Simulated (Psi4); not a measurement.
**DSD-PBEP86/aug-cc-pVDZ (density fitting for correlation) run of C2H2O (ethenone)**

Aim: the vertical ionisation energy of C2H2O (ethenone) at DSD-PBEP86/aug-cc-pVDZ (density fitting for correlation), from 2 runs. 

The results are computed with Psi4 1.11.

6 further runs of the same task are left out: 5 that didn't finish, 1 set aside as unsound or not needed.

### Step 1. The molecule

C2H2O: 5 atoms, total charge 0, spin state singlet. As SMILES, `C=C=O`. The shape is that of a PBE0-D4/def2-TZVP optimisation.

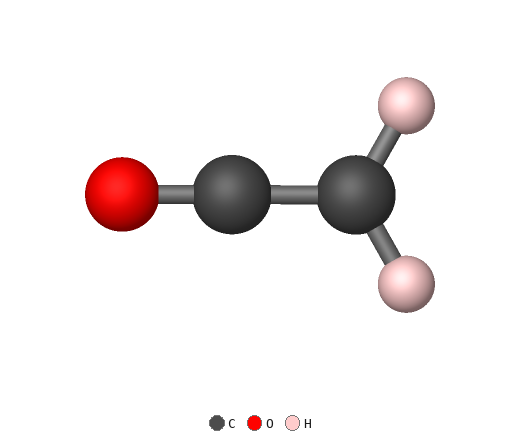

The structure, seen from a chosen angle (carbon dark grey, oxygen red, hydrogen pink).

### Step 2. The energy at DSD-PBEP86/aug-cc-pVDZ (density fitting for correlation)

c2h2o.xyz reads:

```xyz
5
C2H2O
C     -0.361800     0.279000    -0.270700
C      0.535300    -0.429800     0.362500
O      1.329000    -1.057000     0.922700
H     -1.204100    -0.217300    -0.729100
H     -0.248500     1.351400    -0.326800
```

job.py reads:

```python
import psi4

psi4.set_memory(1600000000)
psi4.set_num_threads(1)
psi4.core.set_output_file('c2h2o.out', False)

with open('c2h2o.xyz') as f:
    atoms = ''.join(f.readlines()[2:])
molecule = psi4.geometry('0 1\n' + atoms + 'symmetry c1\nno_reorient\nno_com')

options = {'reference': 'rks', 'puream': True, 'e_convergence': 1e-09, 'd_convergence': 1e-08, 'scf_type': 'pk', 'dft_radial_points': 99, 'dft_spherical_points': 590, 'num_frozen_docc': 3}
psi4.set_options(options)

result, w = psi4.energy("dsd-pbep86/aug-cc-pVDZ", molecule=molecule, return_wfn=True)
print(f'total energy {result:.8f} hartree = {result * 27.211386:.5f} eV')
```

Started as:

```
$ python job.py
```

c2h2o.out:

```text
[...]
  Running in c1 symmetry.
[...]
  Nuclear repulsion =   58.789494011643441
[...]
  Multiplicity = 1
[...]
  Nalpha       = 11
  Nbeta        = 11
[...]
    Number of basis functions: 87
[...]
   @RKS iter   1:  -151.97825528993198   -6.69796e-01   5.42484e-03 DIIS/ADIIS
[...]
   @RKS iter  11:  -152.08328953178679   -2.09752e-11   6.83159e-09 DIIS
[...]
    Orbital Energies [Eh]
    ---------------------
    Doubly Occupied:
       1A    -20.145316     2A    -11.015434     3A    -10.877539
       4A     -1.368823     5A     -0.969032     6A     -0.692513
       7A     -0.622302     8A     -0.607353     9A     -0.587102
      10A     -0.515365    11A     -0.331219
[...]
  @RKS Final Energy:  -152.08328953178679
   => Energetics <=
    Nuclear Repulsion Energy =             58.7894940116434412
    One-Electron Energy =                -322.1862313298384493
    Two-Electron Energy =                 117.0372346950723568
    DFT Exchange-Correlation Energy =      -5.7237869086641622
    Empirical Dispersion Energy =           0.0000000000000000
    VV10 Nonlocal Energy =                  0.0000000000000000
    Total Energy =                       -152.0832895317867894
[...]
 Multipole Moments:
 ------------------------------------------------------------------------------------
     Multipole            Electronic (a.u.)      Nuclear  (a.u.)        Total (a.u.)
 ------------------------------------------------------------------------------------
 L = 1.  Multiply by 2.5417464519 to convert [e a0] to [Debye]
 Dipole X            :        -19.7635221           19.3137569           -0.4497652
 Dipole Y            :         15.9016261          -15.5462099            0.3554161
 Dipole Z            :        -13.3121282           12.9947017           -0.3174265
 Magnitude           :                                                    0.6552625
[...]
```

Standard output:

```text
total energy -152.32499937 hartree = -4144.97436 eV
```

Run time: 20 s. Hardware: 1 thread of Intel Xeon Platinum 8259CL at 2.50GHz (Skylake/Cascade Lake), shared host; peak memory 1 GiB.

### Step 3. The doublet cation

input.json reads:

```json
{
  "schema_name": "qcschema_input",
  "schema_version": 1,
  "molecule": {
    "schema_name": "qcschema_molecule",
    "schema_version": 2,
    "symbols": ["C", "C", "O", "H", "H"],
    "geometry": [-0.68370291, 0.52723359, -0.51154886, 1.01157039, -0.81220429, 0.68502572, 2.51144602, -1.99744051, 1.7436503, -2.27541923, -0.41063749, -1.37779932, -0.46959694, 2.55377588, -0.6175625],
    "molecular_charge": 1,
    "molecular_multiplicity": 2,
    "fix_symmetry": "c1",
    "fix_com": true,
    "fix_orientation": true
  },
  "driver": "energy",
  "model": {
    "method": "dsd-pbep86",
    "basis": "aug-cc-pVDZ"
  },
  "keywords": {
    "reference": "uks",
    "puream": true,
    "e_convergence": 1e-09,
    "d_convergence": 1e-08,
    "scf_type": "pk",
    "dft_radial_points": 99,
    "dft_spherical_points": 590,
    "num_frozen_docc": 3,
    "maxiter": 100
  }
}
```

Started as:

```
$ psi4 --qcschema input.json -n 1 --memory 1600MB
```

stdout:

```text
[...]
  Running in c1 symmetry.
[...]
  Nuclear repulsion =   58.789494032139807
[...]
  Multiplicity = 2
[...]
  Nalpha       = 11
  Nbeta        = 10
[...]
    Number of basis functions: 87
[...]
   @UKS iter   1:  -151.69610339819712   -3.87644e-01   3.44798e-03 ADIIS/DIIS
[...]
   @UKS iter  15:  -151.74711301892586   -2.56080e-11   6.84815e-09 DIIS
[...]
   @S^2 Observed:                7.901010102E-01
[...]
    Orbital Energies [Eh]
    ---------------------
    Alpha Occupied:
       1A    -20.494990     2A    -11.334125     3A    -11.233153
       4A     -1.695213     5A     -1.323815     6A     -1.004073
       7A     -0.940903     8A     -0.919728     9A     -0.919716
      10A     -0.828011    11A     -0.700921
    Alpha Virtual:
      12A     -0.228306    13A     -0.159860    14A     -0.147559
      15A     -0.097075    16A     -0.091804    17A     -0.079732
      18A     -0.044836    19A     -0.035847    20A     -0.028724
      21A     -0.025133    22A     -0.014420    23A      0.006041
      24A      0.027914    25A      0.052046    26A      0.085556
[...]
  @UKS Final Energy:  -151.74711301892586
   => Energetics <=
    Nuclear Repulsion Energy =             58.7894940321398067
    One-Electron Energy =                -315.2330548386456712
    Two-Electron Energy =                 110.3205591879571443
    DFT Exchange-Correlation Energy =      -5.6241114003771466
    Empirical Dispersion Energy =           0.0000000000000000
    VV10 Nonlocal Energy =                  0.0000000000000000
    Total Energy =                       -151.7471130189258588
[...]
 Multipole Moments:
 ------------------------------------------------------------------------------------
     Multipole            Electronic (a.u.)      Nuclear  (a.u.)        Total (a.u.)
 ------------------------------------------------------------------------------------
 L = 1.  Multiply by 2.5417464519 to convert [e a0] to [Debye]
 Dipole X            :        -19.4145222           19.3137569           -0.1007653
 Dipole Y            :         15.6129208          -15.5462099            0.0667109
 Dipole Z            :        -13.0947784           12.9947017           -0.1000766
 Magnitude           :                                                    0.1569055
[...]
```

The result, in JSON:

```text
{
 "driver": "energy",
 "model": {
  "method": "dsd-pbep86",
  "basis": "aug-cc-pVDZ"
 },
 "success": true,
 "return_result": -151.96948119743507,
 "properties": {
  "calcinfo_nbasis": 87,
  "calcinfo_nmo": 87,
  "calcinfo_nalpha": 11,
  "calcinfo_nbeta": 10,
  "calcinfo_natom": 5,
  "nuclear_repulsion_energy": 58.78949403213981,
  "return_energy": -151.96948119743507,
  "scf_one_electron_energy": -315.23305483864567,
  "scf_two_electron_energy": 110.32055918795714,
  "scf_xc_energy": -5.624111400377147,
  "scf_dipole_moment": [-0.10076531627695218, 0.06671087253345576, -0.10007662485870128],
  "scf_total_energy": -151.74711301892586,
  "scf_iterations": 15
 }
}
```

Run time: 35 s. Hardware: 1 thread of Intel Xeon Platinum 8259CL at 2.50GHz (Skylake/Cascade Lake), shared host; peak memory 1 GiB.

### Step 4. What came out

At DSD-PBEP86/aug-cc-pVDZ (density fitting for correlation), 3 core orbitals frozen:

```
                                                                quantity          value
                                             singlet C2H2O: total energy  -152.32500 Eh
                        singlet C2H2O: HOMO energy (SCF part's orbitals)       -9.01 eV
                        singlet C2H2O: LUMO energy (SCF part's orbitals)        0.60 eV
                      singlet C2H2O: HOMO–LUMO gap (SCF part's orbitals)        9.61 eV
                                            doublet cation: total energy  -151.96948 Eh
doublet cation: HOMO energy (SCF part's orbitals) (highest over α and β)      -19.07 eV
 doublet cation: LUMO energy (SCF part's orbitals) (lowest over α and β)       -9.35 eV
                                                    doublet cation: ⟨S²⟩          0.790
                      vertical ionisation energy (to the doublet cation)       9.674 eV
```

**Reading.** Removing an electron at fixed nuclei costs 9.67 eV (933 kJ/mol). −ε(HOMO) before ionisation, 9.01 eV, is 0.66 eV below this ionisation energy.
